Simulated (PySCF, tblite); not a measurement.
# C2H8OSi: deprotonation, part 2 of 4

tblite 0.8.0 and PySCF 2.14.0. Atoms count from 0. Earlier steps stand in the parts before.

## 9. Geometry optimisation at PBE0-D3(BJ)/ma-def2-SVP

This step treats C₂H₇OSi−, `C[SiH](C)[O-]`.

The job: settings as JSON, then the geometry in Å.

```
{"job": {"xc": "PBE0", "basis": "ma-def2-SVP", "d3": "d3bj", "grid": 1, "kind": "geom"}, "charge": -1, "multiplicity": 1}
C     -1.401627     0.719185     0.119084
Si    -0.090333    -0.542240    -0.506770
C      1.562245     0.232607     0.104416
O     -0.330213    -2.010321    -0.118325
H     -1.222253     1.737431    -0.223605
H     -1.437686     0.742440     1.207471
H     -2.392187     0.427723    -0.227211
H     -0.048111    -0.237905    -1.984431
H      2.402815    -0.371087    -0.235047
H      1.607257     0.259602     1.192527
H      1.724488     1.248523    -0.253846
```

The program printed:

```text
step   0  E = -444.71765540  max force = 0.045650
step   1  E = -444.72109367  max force = 0.007277
step   2  E = -444.72119589  max force = 0.000933
step   3  E = -444.72119875  max force = 0.000198
optimisation converged
```

Run time: 18 s. Hardware: 1 thread of Intel Xeon Platinum 8375C at 2.90GHz, shared host.

Along the way:

| step | energy from step 0 (eV) | largest force component (eV/Å) |
| --- | --- | --- |
| 0 | 0.0000 | 2.3474 |
| 1 | -0.0936 | 0.3742 |
| 2 | -0.0963 | 0.0480 |
| 3 | -0.0964 | 0.0102 |

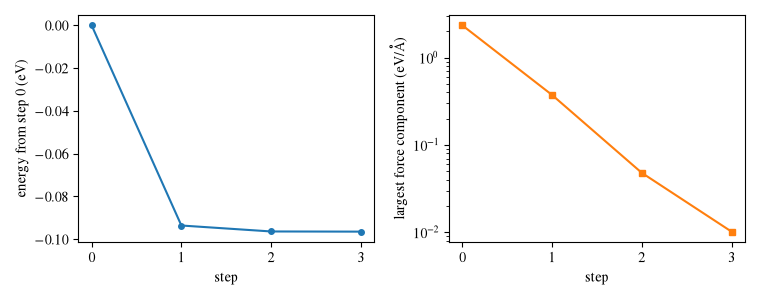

Energy and force, step by step.

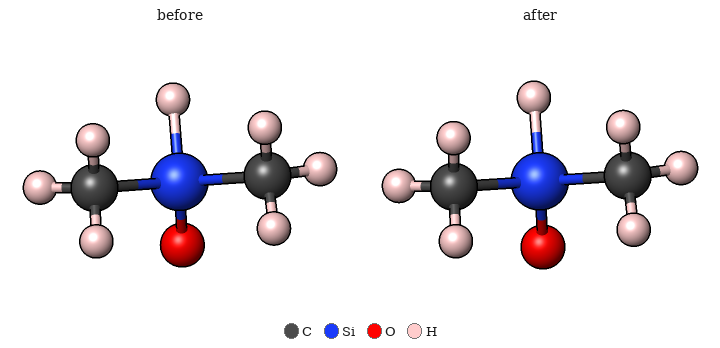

Before and after, at one scale.

Distances of close pairs at the start and the end, largest changes first:

| bond | before (Å) | after (Å) | change (Å) |
| --- | --- | --- | --- |
| Si1–O3 | 1.537 | 1.588 | +0.051 |
| Si1–H7 | 1.509 | 1.542 | +0.033 |
| C0–H4 | 1.089 | 1.105 | +0.016 |
| C2–H10 | 1.089 | 1.105 | +0.016 |
| C0–H5 | 1.089 | 1.104 | +0.015 |
| C2–H9 | 1.089 | 1.104 | +0.015 |
| C0–H6 | 1.089 | 1.103 | +0.014 |
| C2–H8 | 1.089 | 1.103 | +0.014 |

The final coordinates are the input of the step that follows.

| at the end point | value |
| --- | --- |
| point group (found at 0.08 Å tolerance) | Cs |
| rotational constants (GHz, main isotopes) | 5.885, 5.784, 3.367 |

## 10. Harmonic vibrations (C₂H₇OSi−, C[SiH](C)[O-], multiplicity 1): PBE0-D3(BJ)/ma-def2-SVP

The job: settings as JSON, then the geometry in Å.

```
{"job": {"xc": "PBE0", "basis": "ma-def2-SVP", "d3": "d3bj", "grid": 2, "kind": "hessian"}, "charge": -1, "multiplicity": 1}
C     -1.410164     0.719181     0.105383
Si    -0.082298    -0.531965    -0.499023
C      1.567248     0.239307     0.116124
O     -0.327482    -2.046386    -0.088268
H     -1.206209     1.745981    -0.249601
H     -1.447511     0.734152     1.209053
H     -2.408746     0.420750    -0.256523
H     -0.030628    -0.241953    -2.012486
H      2.422614    -0.361676    -0.236401
H      1.598742     0.247272     1.220028
H      1.700957     1.276051    -0.243260
```

The program printed:

```text
coarse grid: 9224 points
cycle   1  E = -444.4103327709  dE =  5.722e-02  |g| = 1.014e+00  |ddm| = 3.066e+00
cycle   2  E = -439.0367986973  dE =  5.374e+00  |g| = 3.431e+00  |ddm| = 6.916e+01
cycle   3  E = -444.6059384679  dE = -5.569e+00  |g| = 3.936e-01  |ddm| = 6.904e+01
cycle   4  E = -444.6413330611  dE = -3.539e-02  |g| = 2.546e-01  |ddm| = 9.463e-01
cycle   5  E = -444.6572969099  dE = -1.596e-02  |g| = 4.796e-02  |ddm| = 2.758e-01
cycle   6  E = -444.6578555361  dE = -5.586e-04  |g| = 2.271e-02  |ddm| = 8.739e-02
cycle   7  E = -444.6579703990  dE = -1.149e-04  |g| = 3.609e-03  |ddm| = 3.232e-02
cycle   8  E = -444.6579733704  dE = -2.971e-06  |g| = 9.039e-04  |ddm| = 7.799e-03
final grid: 83160 points
cycle   9  E = -444.7211792364  dE =  1.790e-06  |g| = 1.089e-02  |ddm| = 3.097e-02
cycle  10  E = -444.7211017807  dE =  7.746e-05  |g| = 2.212e-02  |ddm| = 3.926e-02
cycle  11  E = -444.7212043134  dE = -1.025e-04  |g| = 2.007e-03  |ddm| = 2.968e-02
cycle  12  E = -444.7212052825  dE = -9.691e-07  |g| = 8.309e-05  |ddm| = 2.475e-03
cycle  13  E = -444.7212052843  dE = -1.871e-09  |g| = 2.711e-05  |ddm| = 2.277e-04
cycle  14  E = -444.7212052845  dE = -2.053e-10  |g| = 7.444e-06  |ddm| = 5.966e-05
cycle  15  E = -444.7212052846  dE = -2.024e-11  |g| = 9.394e-07  |ddm| = 2.261e-05
converged SCF energy = -444.7212052846

mode    cm-1
  1     156.4
  2     170.8
  3     208.9
  4     257.5
  5     290.6
  6     585.5
  7     596.4
  8     622.2
  9     726.9
 10     730.3
 11     809.8
 12     883.5
 13     883.8
 14    1071.3
 15    1202.7
 16    1208.5
 17    1419.5
 18    1425.7
 19    1426.8
 20    1437.7
 21    1949.2
 22    3014.5
 23    3017.2
 24    3112.8
 25    3116.1
 26    3128.5
 27    3129.2
ZPE 218.810  H(298)-E 238.323  G(298)-E 142.098 kJ/mol  S 322.74 J/(mol K)
```

Wall time 3.3 min (1 thread of Intel Xeon Platinum 8375C at 2.90GHz, shared host); peak memory 1.6 GiB.

Zero-point energy 218.81 kJ/mol (xTB gave 220.72).

## 11. Single point (C₂H₇OSi−, C[SiH](C)[O-], multiplicity 1): wB97X-D3(BJ)/ma-def2-TZVP

Geometry: PBE0-D3(BJ)/ma-def2-SVP.

Settings changed since step 10:

```diff
@@ -1,2 +1,2 @@
-{"job": {"xc": "PBE0", "basis": "ma-def2-SVP", "d3": "d3bj", "grid": 2, "kind": "hessian"}, "charge": -1, "multiplicity": 1}
+{"job": {"kind": "sp", "xc": "wB97X", "basis": "ma-def2-TZVP", "d3": "d3bj", "grid": 2}, "charge": -1, "multiplicity": 1}
 C     -1.410164     0.719181     0.105383
```

The program printed:

```text
coarse grid: 9224 points
cycle   1  E = -445.1625906666  dE =  5.832e-02  |g| = 1.026e+00  |ddm| = 2.217e+00
cycle   2  E = -444.0976555737  dE =  1.065e+00  |g| = 2.317e+00  |ddm| = 9.733e+01
cycle   3  E = -445.3861578472  dE = -1.289e+00  |g| = 1.546e-01  |ddm| = 9.623e+01
cycle   4  E = -445.3935360031  dE = -7.378e-03  |g| = 7.455e-02  |ddm| = 5.557e-01
cycle   5  E = -445.3948273655  dE = -1.291e-03  |g| = 1.927e-02  |ddm| = 3.218e-01
cycle   6  E = -445.3949491752  dE = -1.218e-04  |g| = 6.655e-03  |ddm| = 1.585e-01
cycle   7  E = -445.3949630431  dE = -1.387e-05  |g| = 1.379e-03  |ddm| = 4.048e-02
cycle   8  E = -445.3949642123  dE = -1.169e-06  |g| = 2.771e-04  |ddm| = 1.350e-02
final grid: 83160 points
cycle   9  E = -445.3915177491  dE = -2.644e-05  |g| = 5.036e-03  |ddm| = 2.574e-02
cycle  10  E = -445.3915148514  dE =  2.898e-06  |g| = 6.548e-03  |ddm| = 7.784e-03
cycle  11  E = -445.3915221492  dE = -7.298e-06  |g| = 4.904e-04  |ddm| = 4.786e-03
cycle  12  E = -445.3915221942  dE = -4.507e-08  |g| = 1.640e-04  |ddm| = 4.815e-04
cycle  13  E = -445.3915222024  dE = -8.199e-09  |g| = 3.271e-05  |ddm| = 2.658e-04
converged SCF energy = -445.3915222024
```

It took 16 s on 1 thread of Intel Xeon Platinum 8375C at 2.90GHz, shared host; peak memory 0.67 GiB.

## 12. Single point (C2H8OSi): wB97X-D3(BJ)/ma-def2-TZVP in toluene

Geometry: PBE0-D3(BJ)/ma-def2-SVP.

The job: settings as JSON, then the geometry in Å.

```
{"job": {"kind": "sp", "xc": "wB97X", "basis": "ma-def2-TZVP", "d3": "d3bj", "grid": 2, "solvent": "toluene"}, "charge": 0, "multiplicity": 1}
C     -1.438394     0.725675     0.130837
Si    -0.062105    -0.364562    -0.526447
C      1.597158     0.230450     0.110518
O     -0.320837    -1.974735    -0.110059
H     -1.305681     1.765883    -0.207836
H     -1.450491     0.734525     1.232906
H     -2.422217     0.377478    -0.218768
H     -0.072640    -0.371409    -2.017223
H      2.411345    -0.421789    -0.240204
H      1.621125     0.245066     1.212324
H      1.806284     1.254033    -0.239857
H     -0.359893    -2.199052     0.822933
```

The program printed:

```text
final grid: 88528 points
cycle   1  E = -445.9831974757  dE = -1.817e-04  |g| = 9.343e-03  |ddm| = 6.523e-02
cycle   2  E = -445.9832083605  dE = -1.088e-05  |g| = 8.675e-03  |ddm| = 1.483e-02
cycle   3  E = -445.9832204542  dE = -1.209e-05  |g| = 1.334e-03  |ddm| = 4.943e-03
cycle   4  E = -445.9832211450  dE = -6.908e-07  |g| = 3.395e-04  |ddm| = 2.797e-03
cycle   5  E = -445.9832212351  dE = -9.013e-08  |g| = 4.801e-05  |ddm| = 1.337e-03
cycle   6  E = -445.9832212371  dE = -1.933e-09  |g| = 2.176e-05  |ddm| = 1.643e-04
converged SCF energy = -445.9832212371
```

Run time: 15 s. Hardware: 1 thread of Intel Xeon Platinum 8375C at 2.90GHz, shared host; peak memory 0.76 GiB.

## 13. Single point (C₂H₇OSi−, C[SiH](C)[O-], multiplicity 1): wB97X-D3(BJ)/ma-def2-TZVP in toluene

Geometry: PBE0-D3(BJ)/ma-def2-SVP.

The job: settings as JSON, then the geometry in Å.

```
{"job": {"kind": "sp", "xc": "wB97X", "basis": "ma-def2-TZVP", "d3": "d3bj", "grid": 2, "solvent": "toluene"}, "charge": -1, "multiplicity": 1}
C     -1.410164     0.719181     0.105383
Si    -0.082298    -0.531965    -0.499023
C      1.567248     0.239307     0.116124
O     -0.327482    -2.046386    -0.088268
H     -1.206209     1.745981    -0.249601
H     -1.447511     0.734152     1.209053
H     -2.408746     0.420750    -0.256523
H     -0.030628    -0.241953    -2.012486
H      2.422614    -0.361676    -0.236401
H      1.598742     0.247272     1.220028
H      1.700957     1.276051    -0.243260
```

The program printed:

```text
final grid: 83160 points
cycle   1  E = -445.4472954051  dE = -1.033e-03  |g| = 2.835e-02  |ddm| = 2.987e-01
cycle   2  E = -445.4472927549  dE =  2.650e-06  |g| = 3.528e-02  |ddm| = 6.576e-02
cycle   3  E = -445.4475026471  dE = -2.099e-04  |g| = 3.271e-03  |ddm| = 2.612e-02
cycle   4  E = -445.4475094076  dE = -6.761e-06  |g| = 1.330e-03  |ddm| = 1.748e-02
cycle   5  E = -445.4475103461  dE = -9.385e-07  |g| = 3.159e-04  |ddm| = 5.208e-03
cycle   6  E = -445.4475104081  dE = -6.202e-08  |g| = 9.257e-05  |ddm| = 8.213e-04
cycle   7  E = -445.4475104146  dE = -6.437e-09  |g| = 2.954e-05  |ddm| = 4.157e-04
converged SCF energy = -445.4475104146
```

Wall time 11 s (1 thread of Intel Xeon Platinum 8375C at 2.90GHz, shared host); peak memory 0.73 GiB.

## 14. Single point (C₂H₈OSi): wB97X-D3(BJ)/ma-def2-TZVP in N,N-dimethylformamide

Geometry: PBE0-D3(BJ)/ma-def2-SVP.

The job: settings as JSON, then the geometry in Å.

```
{"job": {"kind": "sp", "xc": "wB97X", "basis": "ma-def2-TZVP", "d3": "d3bj", "grid": 2, "solvent": "N,N-dimethylformamide"}, "charge": 0, "multiplicity": 1}
C     -1.438394     0.725675     0.130837
Si    -0.062105    -0.364562    -0.526447
C      1.597158     0.230450     0.110518
O     -0.320837    -1.974735    -0.110059
H     -1.305681     1.765883    -0.207836
H     -1.450491     0.734525     1.232906
H     -2.422217     0.377478    -0.218768
H     -0.072640    -0.371409    -2.017223
H      2.411345    -0.421789    -0.240204
H      1.621125     0.245066     1.212324
H      1.806284     1.254033    -0.239857
H     -0.359893    -2.199052     0.822933
```

The program printed:

```text
final grid: 88528 points
cycle   1  E = -445.9874148218  dE = -8.382e-04  |g| = 1.843e-02  |ddm| = 1.338e-01
cycle   2  E = -445.9874833450  dE = -6.852e-05  |g| = 1.628e-02  |ddm| = 3.878e-02
cycle   3  E = -445.9875278358  dE = -4.449e-05  |g| = 3.233e-03  |ddm| = 1.038e-02
cycle   4  E = -445.9875331172  dE = -5.281e-06  |g| = 7.597e-04  |ddm| = 9.295e-03
cycle   5  E = -445.9875335849  dE = -4.677e-07  |g| = 1.275e-04  |ddm| = 3.220e-03
cycle   6  E = -445.9875335956  dE = -1.070e-08  |g| = 6.363e-05  |ddm| = 4.472e-04
cycle   7  E = -445.9875335971  dE = -1.531e-09  |g| = 8.366e-06  |ddm| = 1.445e-04
converged SCF energy = -445.9875335971
```

It took 9.8 s on 1 thread of Intel Xeon Platinum 8375C at 2.90GHz, shared host; peak memory 0.76 GiB.

## 15. Single point (C2H7OSi−, C[SiH](C)[O-], multiplicity 1): wB97X-D3(BJ)/ma-def2-TZVP in N,N-dimethylformamide

Geometry: PBE0-D3(BJ)/ma-def2-SVP.

The job: settings as JSON, then the geometry in Å.

```
{"job": {"kind": "sp", "xc": "wB97X", "basis": "ma-def2-TZVP", "d3": "d3bj", "grid": 2, "solvent": "N,N-dimethylformamide"}, "charge": -1, "multiplicity": 1}
C     -1.410164     0.719181     0.105383
Si    -0.082298    -0.531965    -0.499023
C      1.567248     0.239307     0.116124
O     -0.327482    -2.046386    -0.088268
H     -1.206209     1.745981    -0.249601
H     -1.447511     0.734152     1.209053
H     -2.408746     0.420750    -0.256523
H     -0.030628    -0.241953    -2.012486
H      2.422614    -0.361676    -0.236401
H      1.598742     0.247272     1.220028
H      1.700957     1.276051    -0.243260
```

The program printed:

```text
final grid: 83160 points
cycle   1  E = -445.4893712411  dE = -3.797e-03  |g| = 5.100e-02  |ddm| = 4.662e-01
cycle   2  E = -445.4895749492  dE = -2.037e-04  |g| = 5.965e-02  |ddm| = 1.174e-01
cycle   3  E = -445.4901863272  dE = -6.114e-04  |g| = 7.803e-03  |ddm| = 3.970e-02
cycle   4  E = -445.4902327840  dE = -4.646e-05  |g| = 2.658e-03  |ddm| = 3.677e-02
cycle   5  E = -445.4902365366  dE = -3.753e-06  |g| = 6.691e-04  |ddm| = 7.801e-03
cycle   6  E = -445.4902367958  dE = -2.592e-07  |g| = 1.824e-04  |ddm| = 2.025e-03
cycle   7  E = -445.4902368187  dE = -2.295e-08  |g| = 5.263e-05  |ddm| = 8.941e-04
cycle   8  E = -445.4902368200  dE = -1.265e-09  |g| = 7.292e-06  |ddm| = 2.094e-04
converged SCF energy = -445.4902368200
```

Wall time 8.5 s (1 thread of Intel Xeon Platinum 8375C at 2.90GHz, shared host); peak memory 0.73 GiB.

## 16. Geometry optimisation with GFN2-xTB

This step treats C2H7OSi−, `[CH2-][Si@@H](C)O`.

The job: settings as JSON, then the geometry in Å.

```
{"job": {"kind": "relax", "xc": "GFN2-xTB", "basis": "xTB"}, "charge": -1, "multiplicity": 1}
C     -1.422200     0.719600     0.125600
Si    -0.072800    -0.355900    -0.549500
C      1.614600     0.222800     0.113700
O     -0.323300    -1.960100    -0.130700
H     -1.453700     0.730700     1.244200
H     -2.433200     0.375800    -0.227500
H     -0.072200    -0.365600    -2.028200
H      2.422800    -0.412800    -0.235200
H      1.630100     0.238200     1.211100
H      1.796900     1.251400    -0.234600
H     -0.366800    -2.203000     0.816100
```

The program printed:

```text
step      E/eV     max force
  0    -374.90102    2.918
  1    -375.04304    1.254
  2    -375.10287    0.858
  3    -375.13788    0.519
  4    -375.16480    0.472
  5    -375.19008    0.410
  6    -375.20440    0.402
  7    -375.21932    0.388
  8    -375.23411    0.431
  9    -375.24863    0.423
 10    -375.25827    0.243
 11    -375.26280    0.205
 12    -375.26716    0.211
 13    -375.27231    0.214
 14    -375.27584    0.197
 15    -375.27854    0.156
 16    -375.28122    0.206
 17    -375.28395    0.190
 18    -375.28682    0.164
 19    -375.28945    0.135
 20    -375.29164    0.147
 21    -375.29372    0.171
 22    -375.29583    0.137
 23    -375.29796    0.143
 24    -375.30025    0.129
 25    -375.30268    0.162
 26    -375.30498    0.160
 27    -375.30694    0.118
 28    -375.30848    0.106
 29    -375.30977    0.114
 30    -375.31123    0.125
 31    -375.31380    0.162
 32    -375.31859    0.246
 33    -375.32487    0.283
 34    -375.32895    0.262
 35    -375.33196    0.634
 36    -375.33980    0.237
 37    -375.34759    0.269
 38    -375.34265    1.808
 39    -375.37441    0.389
 40    -375.39329    0.605
 41    -375.30471    2.329
 42    -375.41045    0.794
 43    -375.41842    0.929
 44    -375.42451    1.257
 45    -375.42959    1.093
 46    -375.43726    0.942
 47    -375.45967    0.635
 48    -375.48101    0.582
 49    -375.51582    0.868
 50    -375.53714    0.548
 51    -375.55702    0.550
 52    -375.56247    0.478
 53    -375.58154    0.381
 54    -375.59543    0.359
 55    -375.60559    0.253
 56    -375.61163    0.156
 57    -375.61506    0.144
 58    -375.61708    0.148
 59    -375.61872    0.123
 60    -375.62026    0.106
 61    -375.62161    0.101
 62    -375.62311    0.124
 63    -375.62483    0.122
 64    -375.62721    0.113
 65    -375.63002    0.112
 66    -375.63222    0.096
 67    -375.63340    0.104
 68    -375.63408    0.108
 69    -375.63491    0.143
 70    -375.63623    0.144
 71    -375.63817    0.159
 72    -375.64008    0.148
 73    -375.64138    0.071
 74    -375.64176    0.125
 75    -375.64205    0.053
 76    -375.64237    0.044
 77    -375.64292    0.046
 78    -375.64338    0.041
 79    -375.64356    0.024
 80    -375.64362    0.030
 81    -375.64366    0.023
 82    -375.64371    0.018
 83    -375.64376    0.017
 84    -375.64380    0.016
 85    -375.64383    0.021
 86    -375.64386    0.020
 87    -375.64391    0.017
 88    -375.64398    0.020
 89    -375.64405    0.020
 90    -375.64410    0.020
 91    -375.64414    0.018
 92    -375.64416    0.014
 93    -375.64419    0.013
 94    -375.64420    0.013
 95    -375.64421    0.010
```

Along the way: (not every step is listed)

| step | energy from step 0 (eV) | largest force (eV/Å) |
| --- | --- | --- |
| 0 | 0.0000 | 2.9175 |
| 1 | -0.1420 | 1.2539 |
| 2 | -0.2018 | 0.8578 |
| 3 | -0.2369 | 0.5193 |
| 4 | -0.2638 | 0.4719 |
| 5 | -0.2891 | 0.4099 |
| 6 | -0.3034 | 0.4019 |
| 7 | -0.3183 | 0.3880 |
| 8 | -0.3331 | 0.4313 |
| 16 | -0.3802 | 0.2062 |
| 24 | -0.3992 | 0.1289 |
| 32 | -0.4176 | 0.2463 |
| 40 | -0.4923 | 0.6048 |
| 48 | -0.5800 | 0.5819 |
| 56 | -0.7106 | 0.1560 |
| 64 | -0.7262 | 0.1130 |
| 72 | -0.7391 | 0.1482 |
| 80 | -0.7426 | 0.0297 |
| 88 | -0.7430 | 0.0201 |
| 90 | -0.7431 | 0.0197 |
| 91 | -0.7431 | 0.0181 |
| 92 | -0.7431 | 0.0141 |
| 93 | -0.7432 | 0.0128 |
| 94 | -0.7432 | 0.0132 |
| 95 | -0.7432 | 0.0095 |

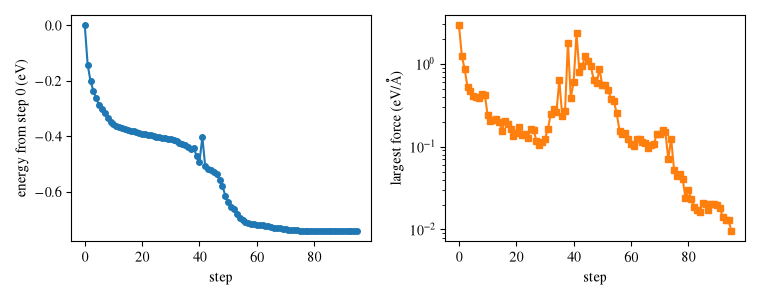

Energy and force, step by step.

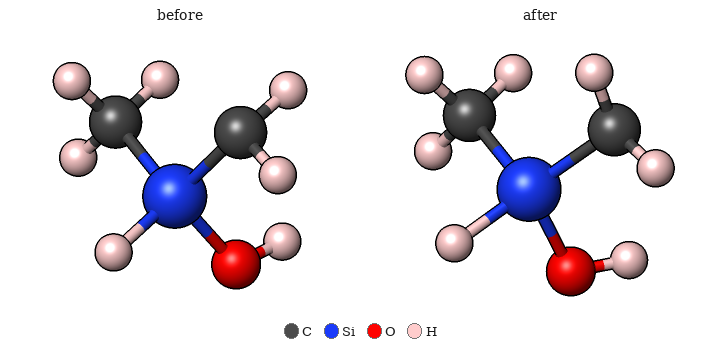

The geometry before (left) and after (right).

Distances of close pairs at the start and the end, largest changes first:

| bond | before (Å) | after (Å) | change (Å) |
| --- | --- | --- | --- |
| C0–Si1 | 1.853 | 1.804 | -0.049 |
| Si1–H6 | 1.479 | 1.521 | +0.042 |
| O3–H10 | 0.978 | 0.952 | -0.026 |
| C0–H5 | 1.125 | 1.101 | -0.023 |
| C0–H4 | 1.119 | 1.098 | -0.021 |
| Si1–O3 | 1.677 | 1.697 | +0.020 |
| Si1–C2 | 1.903 | 1.919 | +0.016 |
| C2–H9 | 1.101 | 1.090 | -0.012 |

The end geometry stands in the next job.

## 17. Harmonic vibrations with GFN2-xTB

The job: settings as JSON, then the geometry in Å.

```
{"job": {"kind": "ir", "xc": "GFN2-xTB", "basis": "xTB"}, "charge": -1, "multiplicity": 1}
C     -1.425617     0.390578     0.536278
Si    -0.126982    -0.329471    -0.487965
C      1.581923     0.231943     0.181969
O     -0.187609    -2.021513    -0.381039
H     -1.436019     1.487443     0.582823
H     -2.443515     0.058852     0.278139
H      0.178115    -0.359704    -1.977785
H      2.391137    -0.417144    -0.151588
H      1.605230     0.253535     1.269494
H      1.807323     1.239550    -0.166140
H     -0.623802    -2.293049     0.420847
```

The program printed:

```text
mode    cm-1     km/mol
  1      87.0      0.10
  2     196.1      2.19
  3     202.8     16.24
  4     273.7     76.68
  5     291.4     42.27
  6     345.2     19.40
  7     642.7     70.16
  8     692.1    130.22
  9     710.2    131.04
 10     721.7     45.12
 11     743.3     45.77
 12     790.1     91.01
 13     830.2     70.17
 14     915.0    169.48
 15     929.2     70.00
 16     996.5    367.05
 17    1375.5      1.06
 18    1511.1     10.13
 19    1545.8      7.12
 20    1553.7      6.41
 21    1725.4    729.92
 22    2809.3    325.18
 23    2850.1    227.39
 24    2975.2    178.20
 25    2985.3    154.97
 26    3005.5     69.45
 27    3707.4      7.76
ZPE 211.808  H(298)-E 232.249  G(298)-E 134.476 kJ/mol  S 327.93 J/(mol K)
```

The strongest bands and the atoms that carry them (share of the mass-weighted mode):

| cm⁻¹ | km/mol | atoms |
| --- | --- | --- |
| 710 | 131.0 | O3 31 %, Si1 29 %, C2 21 % |
| 915 | 169.5 | H4 34 %, H5 29 %, C0 12 %, Si1 11 % |
| 996 | 367.1 | Si1 34 %, C0 32 %, H10 14 % |
| 1725 | 729.9 | H6 97 % |
| 2809 | 325.2 | H5 89 % |
| 2850 | 227.4 | H4 90 % |
| 2975 | 178.2 | H7 72 %, H9 19 % |
| 2985 | 155.0 | H9 64 %, H7 15 %, H8 14 % |

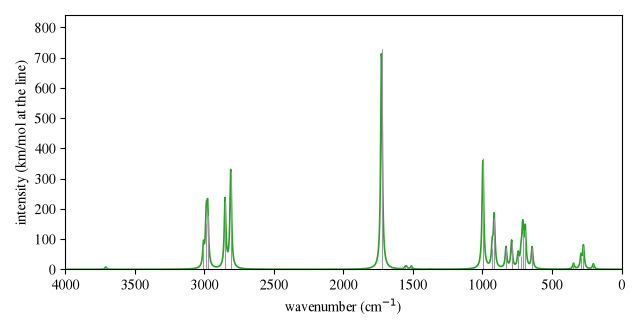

The infrared spectrum from these modes, unscaled. Lines are broadened to a width of 14 cm⁻¹ (Lorentzian).

(Part 2 of 4 ends here.)
